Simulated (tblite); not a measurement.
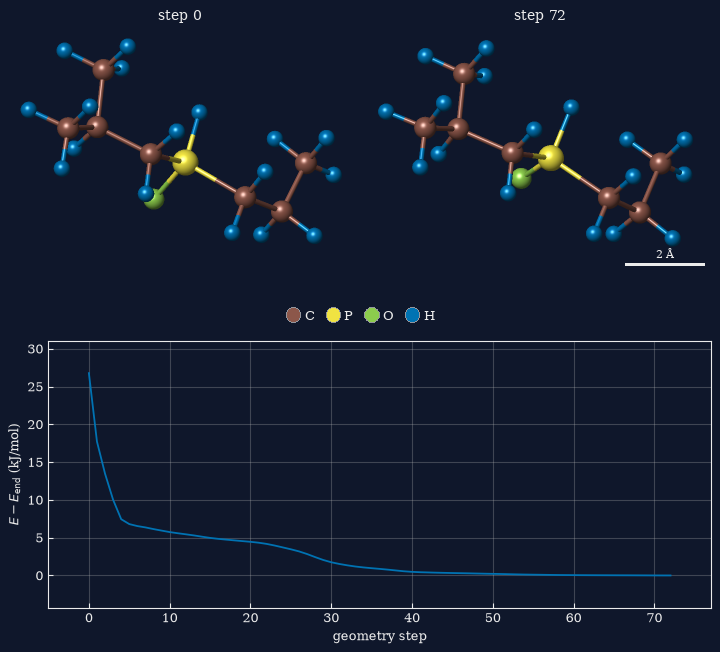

First and last geometry of a relaxation of C7H17OP, with the history of the run. Style: ball-and-stick. Shown from a free direction.

Computed with GFN2-xTB geometry optimisation, gas phase (tblite 0.8.0). 

Read the history and describe the run.

It converged. Over 72 geometry steps the energy falls by 26.8 kJ/mol. The largest move after the best rigid fit is that of an H atom, 0.63 Å. By element the largest moves are H 0.63 Å, O 0.57 Å, P 0.26 Å, C 0.16 Å. Some distances before and after: O–P 1.494 → 1.465 Å, H–P 1.413 → 1.395 Å, C–H 1.075 → 1.092 Å, C–H 1.107 → 1.093 Å. Bond angles that change, for instance: O–P–C 108.4° → 114.5°, C–P–H 109.7° → 103.7°, C–P–H 109.3° → 103.6°.

The GFN2-xTB geometry optimisation behind this (26 atoms in its input) took 0.68 s of wall time on one thread of Arm Neoverse V1, with a peak memory of 0.18 GiB. The host was shared, so the time is rough.
